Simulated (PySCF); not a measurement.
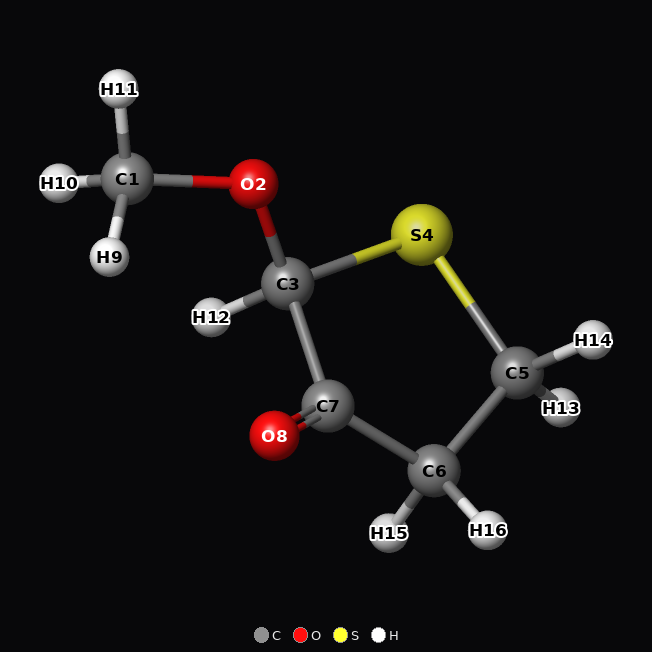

The species has charge +1 and is a spin doublet. Computed geometry: GFN2-xTB optimisation. No frequency run is at hand to confirm it as a minimum. Computed with UKS B3LYP, pcH-1 on C H O S, non-relativistic (PySCF 2.14.0). Fermi-contact and spin-dipolar terms alone, no spin-orbit part.

**Which nucleus has the largest dipolar (anisotropic) hyperfine coupling?**

33S at S4: principal values −48.9, −46.4, 95.3 MHz.

List the isotropic and dipolar parts for the nuclei with the largest dipolar parts, one of each equivalent set.

```
atom  isotope  a_iso (MHz)  dipolar part (MHz)
  S4      33S         14.5  −48.9, −46.4, 95.3
  O2      17O        −29.7   −62.0, 30.6, 31.4
  O8      17O        −10.4   −52.4, 24.7, 27.7
  C3      13C        −23.6   −10.1, −7.9, 18.0
  C7      13C         −9.2   −10.6, −4.6, 15.2
  C6      13C         27.9    −5.9, −4.7, 10.6
 H12       1H        111.1     −5.3, −3.1, 8.5
 H13       1H         70.4     −3.9, −2.2, 6.1
```

Cost: the PySCF run behind this (16 atoms in its input) needed 91 s on one thread of Arm Neoverse V2, with a peak memory of 0.97 GiB. The host was shared with other jobs, which can slow a run.
